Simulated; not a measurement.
**Stack of 1T-CoCl2 under 1T-TiSSe, unshifted in a perpendicular field**

Wanted: the out-of-plane response of the stack of 1T-CoCl2 under 1T-TiSSe, unshifted. A positive field points along +c.

Program: an electronic-structure code. Level of theory: plane-wave DFT, PBE+U-D3(BJ), built-in PAW. Results are calculated unless marked as measured.

## 1. The starting structure

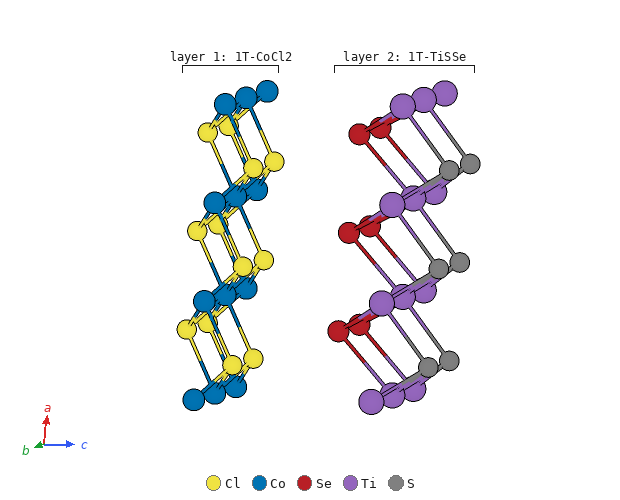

Start, viewed from the side, with the c axis across the page; chlorine yellow, cobalt blue, selenium red, titanium purple, sulfur grey. 3×2×1 cells are drawn. Some periodic images of atoms are drawn too.

The cell holds 6 atoms: 2 Cl, 1 Co, 1 Se, 1 Ti and 1 S. Cell: a = 3.508 Å, b = 3.507 Å, c = 47.374 Å, α = 90.0°, β = 90.0°, γ = 120.0°. Regions: layer 1: 1T-CoCl2, 3 atoms (2 Cl and 1 Co); layer 2: 1T-TiSSe, 3 atoms (1 Se, 1 Ti and 1 S). Vacuum lies along c.

## 2. Relaxing the slab

The starting cell is a guess, so the in-plane lattice and the atoms are relaxed first, with the slab cut off from its images along the normal.

Contents of input.yaml:

```yaml
crystal:
  lattice:
    - [3.5075, 0.0, 0.0]
    - [-1.75375, 3.0375841038, 0.0]
    - [0.0, 0.0, 47.3735681671]
  atoms:
    - { symbol: Cl, position: [0.6666666667, 0.3333333333, 0.413732821] }
    - { symbol: Co, position: [0.0, 0.0, 0.4329287227], spin: 3.0 }
    - { symbol: Cl, position: [0.3333333333, 0.6666666667, 0.4521246245] }
    - { symbol: Se, position: [0.6666666667, 0.3333333333, 0.5175619584] }
    - { symbol: Ti, position: [0.0, 0.0, 0.5544292901] }
    - { symbol: S, position: [0.3333333333, 0.6666666667, 0.586267179] }
  periodic: [true, true, false]
magnetization:
  spin_polarized: true
kpoints:
  mp_grid: { grid: [12, 12, 1] }
hamiltonian:
  xc: pbe
  dispersion: d3bj
  hubbard: { sites: [{ species: Co, l: d, u_eff: 4.0 }] }
scf:
  occupations: { method: fermi_dirac, width: 0.05 }
  convergence: { dr2_threshold: 1.0e-09 }
relax:
  f_tol: 0.004
  max_steps: 90
  cell: {}
output:
  write_potential: true
  write_density: true
  volumetric_format: npy
```

Command:

```
dft run input.yaml --threads 4 --pin off --max-ram 6144MiB --backend cpu --events-out ev --progress --plain --runs-dir out
```

Numbers of over 12 decimals in the logs are rounded to 6 here.

What it wrote:

```text
Warning: relax.cell: scf.convergence.dr2_threshold = 1e-9 eV is looser than the 1.81664823663e-10 eV advised for a relaxation that steers and ends on the stress (1e-10 eV for each atom of the cell: 6, times the square of relax.cell.stress_2d_tol = 0.05 N/m over 18.2 Å (the atoms' height at the walk's start and 5 Å past either face), 2.751e-2 GPa, over a crystal's default 0.05). What an SCF threshold leaves in a stress goes as its square root, and in the free energy as the threshold itself, and one threshold admits the most on a small cell: [figures from the program's tests cut] Set scf.convergence.dr2_threshold to 1.81664823663e-10 eV or tighter. [rest of the remark cut]
Cl: projections on atomic orbitals take those of the free atom [Ne] 3s2 3p5, of charge +0.00 (hamiltonian.pseudopotentials.projection_atoms); the dataset's partial waves leave at most 2.1e-7 of an orbital's norm unspanned inside its sphere
Co: projections on atomic orbitals take those of the free atom [Ne] 3s2 3p6 3d7 4s2, of charge +0.00 (hamiltonian.pseudopotentials.projection_atoms); the dataset's partial waves leave at most 1.4e-6 of an orbital's norm unspanned inside its sphere
Se: projections on atomic orbitals take those of the free atom [Ar] 3d10 4s2 4p4, of charge +0.00 (hamiltonian.pseudopotentials.projection_atoms); the dataset's partial waves leave at most 2.3e-6 of an orbital's norm unspanned inside its sphere
Ti: projections on atomic orbitals take those of the free atom [Ne] 3s2 3p6 3d2 4s2, of charge +0.00 (hamiltonian.pseudopotentials.projection_atoms); the dataset's partial waves leave at most 4.1e-7 of an orbital's norm unspanned inside its sphere
S: projections on atomic orbitals take those of the free atom [Ne] 3s2 3p4, of charge +0.00 (hamiltonian.pseudopotentials.projection_atoms); the dataset's partial waves leave at most 1.6e-7 of an orbital's norm unspanned inside its sphere
Engine: dft, aarch64-unknown-linux-gnu
Pseudopotentials: kind: paw
Pseudopotential: Cl, paw, valence charge 7, recommended cutoff 420 eV (normal), Cl.paw
Pseudopotential: Co, paw, valence charge 17, recommended cutoff 420 eV (normal), Co.paw
Pseudopotential: Se, paw, valence charge 16, recommended cutoff 420 eV (normal), Se.paw
Pseudopotential: Ti, paw, valence charge 12, recommended cutoff 420 eV (normal), Ti.paw
Pseudopotential: S, paw, valence charge 6, recommended cutoff 420 eV (normal), S.paw
Functional definition: PBE
  parameter kappa = 0.804
  parameter beta = 0.066725
  exchange = pbe_x(kappa = kappa, mu = beta*pi^2/3)
  correlation = pbe_c(beta = beta)
Crystal: 6 atoms, lattice volume = 504.733 Å³
Basis set: ecut = 420 eV, 9801 PW (Γ), exchange–correlation on 48×48×640 points (8 copies of the dense FFT grid, shifted against one another)
Bands: 41, of which v1, the nominal top of the filled ones, is band 33 counted from 1 (32 counted from 0)
Symmetry: 6 space group operations
Space group: P3m1 (ITA 156), of the structure as read, at distance tolerance 8.0e-5 Å
Magnetic group: BNS 156.49 (UNI 1279), of the structure as read, at distance tolerance 8.0e-5 Å
k-points: 19 of 144 (time reversal used)
Non-local potential: Cl, projectors of the file, l = 0: 2, l = 1: 2, l = 2: 2
Non-local potential: Co, projectors of the file, l = 0: 3, l = 1: 2, l = 2: 3, l = 3: 1
Non-local potential: Se, projectors of the file, l = 0: 2, l = 1: 2, l = 2: 3, l = 3: 1
Non-local potential: Ti, projectors of the file, l = 0: 3, l = 1: 2, l = 2: 3, l = 3: 1
Non-local potential: S, projectors of the file, l = 0: 2, l = 1: 2, l = 2: 2
PAW form: soft (Blöchl's): semilocal exchange-correlation on the pseudo side does not see the compensation charge
PAW one-centre angular grid: Cl, 110 points (default); XC on 64 Gauss nodes
PAW one-centre angular grid: Co, 590 points (default); XC on 64 Gauss nodes
PAW one-centre angular grid: Se, 590 points (default); XC on 64 Gauss nodes
PAW one-centre angular grid: Ti, 590 points (default); XC on 64 Gauss nodes
PAW one-centre angular grid: S, 110 points (default); XC on 64 Gauss nodes
Starting moments: Σ|m| = 3 μB on 1 of 6 sites
Initial wavefunctions: pseudopotential atomic-orbital guess
Functional: x = pbe(κ = 0.804, μ = 0.219515), c = pbe(β = 0.066725)
SCF iter   1: F=—  HF=-16158.840682 eV  |F-HF|=—  |Δ(HF+E_count)|=         —  Δρ=2.24e-2 (↑1.34e-2 ↓2.24e-2)  dr2=6.25e0  dr2_m=4.62e-1  M=2.858 μB ∫|m|=2.864 μB  β_m=0.30  ethr=3.10e-3  ⟨swp⟩=17.4  Hψ=10548  notcnv=0  defer=2
preconditioner: auto → none  [metal: Δε(μ)=0.016 eV  Ē_g=8.895 eV  σ=0.050 eV  W_gap=0.08  n_scr=28 (ndim 8)  ℏωp=10.3 eV  f_vac=0.750  D(μ)=4.59/eV (n_scr^D=18)  sad-step TF]
SCF iter   2: F=—  HF=-16158.626504 eV  |F-HF|=—  |Δ(HF+E_count)|=   2.14e-1  Δρ=2.16e-2 (↑8.91e-3 ↓2.16e-2)  dr2=1.69e1  dr2_m=3.33e-1  M=3.486 μB ∫|m|=3.493 μB  β_m=1.00  ethr=3.10e-3  ⟨swp⟩=3.9  Hψ=3467  notcnv=0  defer=76
SCF iter   3: F=—  HF=-16169.354237 eV  |F-HF|=—  |Δ(HF+E_count)|=    1.07e1  Δρ=1.15e-1 (↑1.98e-2 ↓1.15e-1)  dr2=5.92e2  dr2_m=1.66e1  M=0.008 μB ∫|m|=0.462 μB  β_m=0.30  ethr=3.10e-3  ⟨swp⟩=6.9  Hψ=4781  notcnv=0  defer=34
SCF iter   4: F=—  HF=-16159.213267 eV  |F-HF|=—  |Δ(HF+E_count)|=    1.01e1  Δρ=2.61e-2 (↑9.54e-3 ↓2.61e-2)  dr2=1.13e1  dr2_m=5.05e-1  M=1.858 μB ∫|m|=1.928 μB  β_m=0.30  ethr=3.10e-3  ⟨swp⟩=4.6  Hψ=3330  notcnv=0  defer=80
SCF iter   5: F=—  HF=-16158.934993 eV  |F-HF|=—  |Δ(HF+E_count)|=   2.78e-1  Δρ=8.52e-3 (↑8.21e-3 ↓8.52e-3)  dr2=2.43e0  dr2_m=4.96e-2  M=1.951 μB ∫|m|=2.036 μB  β_m=1.00  ethr=3.10e-3  ⟨swp⟩=3.2  Hψ=2840  notcnv=0  defer=74
SCF iter   6: F=—  HF=-16158.918059 eV  |F-HF|=—  |Δ(HF+E_count)|=   1.69e-2  Δρ=4.22e-3 (↑3.75e-3 ↓4.22e-3)  dr2=1.69e-1  dr2_m=1.18e-3  M=1.931 μB ∫|m|=2.021 μB  β_m=1.00  ethr=3.10e-3  ⟨swp⟩=2.6  Hψ=2189  notcnv=0  defer=64
SCF iter   7: F=—  HF=-16159.101989 eV  |F-HF|=—  |Δ(HF+E_count)|=   1.84e-1  Δρ=8.22e-3 (↑4.61e-3 ↓8.22e-3)  dr2=3.60e0  dr2_m=5.07e-2  M=2.027 μB ∫|m|=2.136 μB  β_m=1.00  ethr=2.60e-4  ⟨swp⟩=3.3  Hψ=3164  notcnv=0  defer=64
SCF iter   8: F=—  HF=-16159.217735 eV  |F-HF|=—  |Δ(HF+E_count)|=   1.16e-1  Δρ=1.51e-2 (↑5.65e-3 ↓1.51e-2)  dr2=7.99e-1  dr2_m=4.11e-1  M=2.662 μB ∫|m|=2.695 μB  β_m=1.00  ethr=2.60e-4  ⟨swp⟩=4.9  Hψ=3156  notcnv=0  defer=41
SCF iter   9: F=—  HF=-16159.385248 eV  |F-HF|=—  |Δ(HF+E_count)|=   1.68e-1  Δρ=1.18e-2 (↑4.07e-3 ↓1.18e-2)  dr2=1.38e0  dr2_m=1.02e-1  M=2.923 μB ∫|m|=2.952 μB  β_m=1.00  ethr=2.60e-4  ⟨swp⟩=3.2  Hψ=3221  notcnv=0  defer=41
[...]
SCF iter  18: F=—  HF=-16162.111909 eV  |F-HF|=—  |Δ(HF+E_count)|=   5.11e-5  Δρ=7.18e-5 (↑6.86e-5 ↓7.18e-5)  dr2=4.15e-4  dr2_m=2.98e-6  M=3.000 μB ∫|m|=3.032 μB  β_m=0.51  ethr=3.20e-6  ⟨swp⟩=2.6  Hψ=2807  notcnv=0  defer=47
SCF iter  19: F=—  HF=-16162.112010 eV  |F-HF|=—  |Δ(HF+E_count)|=   1.00e-4  Δρ=9.98e-5 (↑9.98e-5 ↓9.91e-5)  dr2=2.12e-3  dr2_m=1.73e-6  M=3.000 μB ∫|m|=3.032 μB  β_m=0.33  ethr=6.39e-7  ⟨swp⟩=2.9  Hψ=2600  notcnv=0  defer=47  recentre
SCF iter  20: F=—  HF=-16162.111841 eV  |F-HF|=—  |Δ(HF+E_count)|=   1.69e-4  Δρ=3.84e-5 (↑2.81e-5 ↓3.84e-5)  dr2=6.85e-5  dr2_m=1.43e-6  M=3.000 μB ∫|m|=3.032 μB  β_m=0.37  ethr=6.39e-7  ⟨swp⟩=2.2  Hψ=1929  notcnv=0  defer=47
SCF iter  21: F=—  HF=-16162.111839 eV  |F-HF|=—  |Δ(HF+E_count)|=   1.11e-6  Δρ=1.86e-5 (↑9.77e-6 ↓1.86e-5)  dr2=3.46e-6  dr2_m=4.31e-7  M=3.000 μB ∫|m|=3.032 μB  β_m=0.57  ethr=1.05e-7  ⟨swp⟩=2.3  Hψ=1963  notcnv=0  defer=47
SCF iter  22: F=—  HF=-16162.111843 eV  |F-HF|=—  |Δ(HF+E_count)|=   3.90e-6  Δρ=1.22e-5 (↑4.52e-6 ↓1.22e-5)  dr2=2.77e-6  dr2_m=1.49e-7  M=3.000 μB ∫|m|=3.032 μB  β_m=0.45  ethr=5.32e-9  ⟨swp⟩=3.0  Hψ=3239  notcnv=0  defer=47
SCF iter  23: F=—  HF=-16162.111843 eV  |F-HF|=—  |Δ(HF+E_count)|=   4.74e-7  Δρ=5.94e-6 (↑5.94e-6 ↓4.63e-6)  dr2=6.52e-7  dr2_m=2.28e-8  M=3.000 μB ∫|m|=3.032 μB  β_m=0.40  ethr=4.26e-9  ⟨swp⟩=2.7  Hψ=2385  notcnv=0  defer=47
SCF iter  24: F=—  HF=-16162.111843 eV  |F-HF|=—  |Δ(HF+E_count)|=   1.20e-8  Δρ=2.78e-6 (↑2.78e-6 ↓1.90e-6)  dr2=7.15e-8  dr2_m=1.57e-8  M=3.000 μB ∫|m|=3.032 μB  β_m=0.49  ethr=1.00e-9  ⟨swp⟩=2.7  Hψ=2375  notcnv=0  defer=47
SCF iter  25: F=—  HF=-16162.111843 eV  |F-HF|=—  |Δ(HF+E_count)|=   2.37e-8  Δρ=1.28e-6 (↑1.28e-6 ↓5.94e-7)  dr2=1.92e-8  dr2_m=1.73e-9  M=3.000 μB ∫|m|=3.032 μB  β_m=0.42  ethr=1.10e-10  ⟨swp⟩=3.0  Hψ=2647  notcnv=0  defer=47
SCF iter  26: F=—  HF=-16162.111843 eV  |F-HF|=—  |Δ(HF+E_count)|=  4.00e-11  Δρ=3.96e-7 (↑3.68e-7 ↓3.96e-7)  dr2=4.62e-9  dr2_m=3.77e-10  M=3.000 μB ∫|m|=3.032 μB  β_m=0.40  ethr=2.96e-11  ⟨swp⟩=2.9  Hψ=2661  notcnv=0  defer=47
SCF iter  27: F=-16162.111843 eV  HF=-16162.111843 eV  |F-HF|=1.67e-10  |Δ(HF+E_count)|=  3.46e-11  Δρ=1.54e-7 (↑1.33e-7 ↓1.54e-7)  dr2=2.56e-10  dr2_m=7.04e-11  M=3.000 μB ∫|m|=3.032 μB  ethr=1.54e-12  ⟨swp⟩=2.4  Hψ=5149  notcnv=0
SCF 1 converged in 27 iterations: F = -16162.111843 eV  dr2 = 2.56e-10
Symmetry: 2 space group operations
k-points: 43 of 144 (time reversal used)
Initial density: read from a saved state, or passed on in memory by an earlier SCF of this step, an earlier step, the calling program or the single point that the run made first
Initial wavefunctions: those read from a saved state, or passed on in memory by an earlier step or the calling program
iter 1 solved again at ethr=1.00e-12 eV; its pass at ethr=1.54e-6 eV (dr2=2.50e-10 eV) is discarded
SCF iter   1: F=—  HF=-16162.111843 eV  |F-HF|=—  |Δ(HF+E_count)|=         —  Δρ=1.55e-7 (↑1.33e-7 ↓1.55e-7)  dr2=2.50e-10  dr2_m=7.06e-11  M=3.000 μB ∫|m|=3.032 μB  ethr=1.00e-12  ⟨swp⟩=1.5  Hψ=22453  notcnv=0
spin=Collinear: Resta preconditioning applied to the charge; magnetization (m = ρ↑ − ρ↓) channel mixes plain (no charge-response kernel on spin).
SCF iter   2: F=—  HF=-16162.109949 eV  |F-HF|=—  |Δ(HF+E_count)|=   1.89e-3  Δρ=2.06e-4 (↑1.29e-4 ↓2.06e-4)  dr2=4.40e-4  dr2_m=1.48e-5  M=3.000 μB ∫|m|=3.032 μB  ethr=1.54e-6  ⟨swp⟩=1.7  Hψ=18951  notcnv=0
SCF iter   3: F=—  HF=-16162.111849 eV  |F-HF|=—  |Δ(HF+E_count)|=   1.90e-3  Δρ=3.89e-5 (↑2.70e-5 ↓3.89e-5)  dr2=1.48e-4  dr2_m=7.71e-7  M=3.000 μB ∫|m|=3.032 μB  ethr=1.02e-6  ⟨swp⟩=1.0  Hψ=8089  notcnv=0
SCF iter   4: F=—  HF=-16162.111843 eV  |F-HF|=—  |Δ(HF+E_count)|=   6.12e-6  Δρ=4.89e-6 (↑4.11e-6 ↓4.89e-6)  dr2=1.80e-6  dr2_m=1.08e-8  M=3.000 μB ∫|m|=3.032 μB  ethr=2.34e-7  ⟨swp⟩=1.0  Hψ=7409  notcnv=0
a single-point calculation of the run's input, under the relaxation's own `scf.mixing.negative_modes` where the relaxation goes by `scf.lower_state_search: light` itself or types `scf.max_iter`, was made at the relaxed geometry, from the atoms, in 31 SCF iterations in all. It converged +0.0 meV from the relaxation's final energy, with moments (0.11, 2.63, 0.11, 0.00, 0.00, 0.00 Bohr magnetons, atom by atom), which does not count as lower, and the relaxation's result stands. No further magnetic order was relaxed to its end, and one can end lower (see `relax.adjacent_minimum`).
SCF converged after 5 iterations
Magnetization: 3.0003 μB (34.0001 up, 30.9999 down)
Absolute magnetization: 3.0301 μB (∫|ρ↑−ρ↓|, with the PAW one-centre terms)
Spin contamination: 0.0162 ħ² per cell (⟨S²⟩ above its minimum at these occupations)
Per-site moments (μB) at R_I (Å): [(0.114713, 1.006617), (2.629093, 1.004929), (0.114311, 1.004929), (0.00124026, 1.062448), (0.0020444, 0.994718), (0.000587081, 0.994718)]
Free energy (F): -16162.111843 eV
Harris-Foulkes:  -16162.111843 eV  (|F-HF|=4.73e-11)
Internal energy: -16162.107577 eV  (E = F + TS)
E sigma→0 (E₀):  -16162.109710 eV
Entropy (-TS):   -0.004266 eV (-0.711 meV/atom)
Fermi energy:    -5.420413 eV
--- Per-component energies (eV) ---
  E_band       = -1931.793442
  E_kinetic    = 1261.310659
  E_local      = -312856.063790  (includes V_loc(G=0)·N_el)
  E_nonlocal   = -39.525978
  E_hartree    = 155453.918380
  E_xc         = -668.594782
  E_vxc        = -752.063281  (∫ρ·V_xc dr)
  E_hubbard    = 0.638696  (on-site DFT+U / exact-exchange correction)
  E_vhub       = -13.353402  (the Hubbard potential's part of the band-sum identity)
  E_paw        = -6394.626955  (= ΣΔE_a)
  E_vpaw       = -439.932299  (= ΣTr[D̂ρ^β])
  E_aug_tail   = -0.000220  (compensation charges beyond the density's cutoff)
  E_ewald      = 147082.451476
  E_disp       = -1.615064  (pairwise vdW)
  E_smearing   = -0.004266  (= −TS)
  E_closure    = -0.000000  (closes the sum)
  Σ components = -16162.111843   (vs F -16162.111843, Δ=0.00e0)
--- Forces (eV/Å), atoms counted from 1 ---
  atom   1  Cl     0.00000000    -0.00000000     0.00030020
  atom   2  Co     0.00000000     0.00000000     0.00039608
  atom   3  Cl    -0.00000000     0.00000000    -0.00069054
  atom   4  Se    -0.00000000     0.00000000    -0.00001546
  atom   5  Ti     0.00000000    -0.00000000    -0.00021085
  atom   6  S      0.00000000    -0.00000000     0.00021200
  max |Σ_I F_I| component: 8.55e-6 eV/Å
--- 2D stress c σ (N/m, compression-positive) ---
        0.018922       0.000000       0.000000
        0.000000       0.018922      -0.000000
        0.000000      -0.000000       0.000000
  P = ½ c Tr σ = 0.0189 N/m
--- Band table (eV; the first three rows and the last of 38) ---
  k-point 0 ↑: bands = [... 29 lower, -7.3674, -7.3674, -6.7460, -5.1534, -5.1534, -5.0375, -5.0375, -4.3958, ... 4 higher]
  k-point 1 ↑: bands = [... 29 lower, -7.6082, -7.4036, -6.5737, -5.9336, -5.6287, -4.8562, -4.5855, -4.1909, ... 4 higher]
  k-point 2 ↑: bands = [... 29 lower, -8.1180, -7.4736, -7.0840, -6.3497, -6.0909, -4.9295, -4.2096, -3.9614, ... 4 higher]
  k-point 18 ↓: bands = [... 29 lower, -7.8402, -7.7178, -4.5620, -4.4089, -4.1264, -4.0498, -3.9653, -3.8795, ... 4 higher]
  the weakly bound empty levels are not read free of the cell's end (hubbard_term)
--- Relaxed structure (8 steps of the walk, 8 accepted, 1 SCFs on fresh bases) ---
  F+E_penalty+E_count = -16162.11184286 eV   max|allowed force component| = 6.891e-4 eV/Å   (the final SCF, on the basis selected at the relaxed cell)
  cell:  # Å, volume = 499.1828 Å³
    - [3.488160, 0.0, 0]
    - [-1.744080, 3.020836, 0]
    - [0, 0, 47.3735681671]
  atoms:
    - { symbol: Cl, position: [0.666667, 0.333333, 0.400436] }
    - { symbol: Co, position: [0, 0, 0.429527] }
    - { symbol: Cl, position: [0.333333, 0.666667, 0.458464] }
    - { symbol: Se, position: [0.666667, 0.333333, 0.524278] }
    - { symbol: Ti, position: [0, 0, 0.558171] }
    - { symbol: S, position: [0.333333, 0.666667, 0.586169] }
```

The job ended after 8.1 min (4 threads of Arm Neoverse V1, shared host; peak memory 3.7 GiB; 32 min of CPU time).

Relaxation path:

```
step  energy less that of the first step (eV)  largest force component (eV/Å)  volume (Å³)
   1                                   0.0000                          5.0284       504.73
   2                                  -1.7230                          2.4500       506.44
   3                                  -2.3114                          0.8360       499.74
   4                                  -2.3802                          0.1255       502.00
   5                                  -2.3831                          0.0306       499.65
   6                                  -2.3833                          0.0164       499.41
   7                                  -2.3834                          0.0090       499.44
   8                                  -2.3834                          0.0007       499.18
  9*                                  -2.3831                          0.0007       499.18
  9*                                  -2.3831                          0.0007       499.18
```

Relaxation steps marked * repeat the geometry before them on a plane-wave basis chosen anew for their cell, so energy and pressure can jump there.

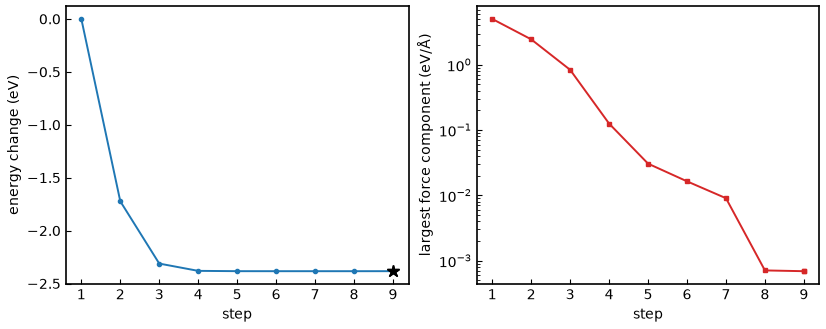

Energy and largest force along the relaxation. Stars mark steps on a basis chosen anew.

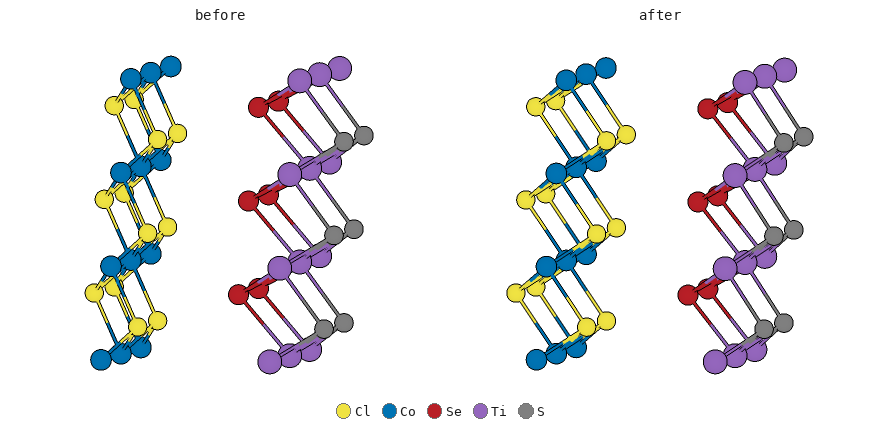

Before and after, at one scale.

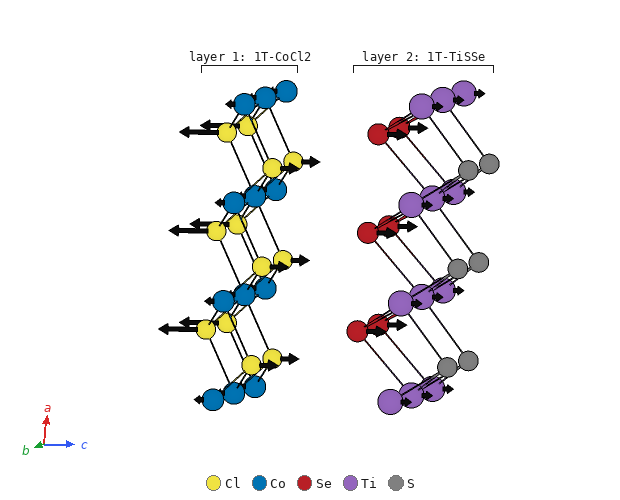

Displacements in the relaxation, exaggerated, measured against the changing cell; the longest in the cell stands for 0.63 Å. 3×2×1 cells are drawn. Some periodic images of atoms are drawn too.

| cell as run | before | after | change |
| --- | --- | --- | --- |
| a (Å) | 3.508 | 3.488 | -0.6 % |
| b (Å) | 3.507 | 3.488 | -0.6 % |

The atoms that moved most (Å, along periodic axes as changes of fractional coordinates times the final cell, across vacuum about the mean position):

```
atom     dx     dy      dz  length
 Cl1  0.000  0.000  -0.630   0.630
 Se4  0.000  0.000   0.318   0.318
 Cl3  0.000  0.000   0.300   0.300
 Ti5  0.000  0.000   0.177   0.177
 Co2  0.000  0.000  -0.161   0.161
```

The relaxed structure:

```xyz
6
Lattice="3.4882 0.0000 0.0000 -1.7441 3.0208 0.0000 0.0000 0.0000 47.3736" Properties=species:S:1:pos:R:3
Cl    1.7441    1.0069   18.9701
Co    0.0000    0.0000   20.3482
Cl    0.0000    2.0139   21.7191
Se    1.7441    1.0069   24.8369
Ti    0.0000    0.0000   26.4426
S     0.0000    2.0139   27.7689
```

Numbers from this step:

```
energy at zero smearing : -16162.1097 eV
total moment            : 3.000 μB
site moments            : 0.1147, 2.629, 0.1143, 0.001240, 0.002044, 5.87e-4 μB
```

Site moment by atom:

```csv
atom,site moment (μB)
Cl1,0.11
Co2,2.63
Cl3,0.11
Se4,0.00
Ti5,0.00
S6,0.00
```

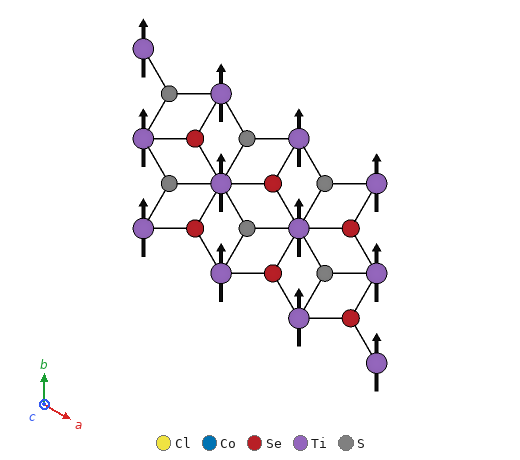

Site moment as arrows, the longest 2.63 μB. Up and down stand for the sign. Arrows give size and sign along the axis of quantisation, drawn up and down the page. Cl and Co lie hidden behind other atoms in this view. 3×2×1 cells are drawn. Some periodic images of atoms are drawn too.

The lattice constant a goes from 3.508 to 3.488 Å.

(Continued in part 2 of 3.)

[Logs are printed without paths, hosts, clocks, repeated set-up lines and the standing remarks that a program may print on its own settings, such as how far it seeks lower states.]

[Hosts, paths, dates, database ids (printed as entryN), source tags and the programs' standing remarks are cut or masked in the printed files.]

[Maps of the electrostatic potential energy from the program leave out the sawtooth potential of an applied field or a dipole correction, so their vacuum need not be flat; planar profiles and work functions include it.]
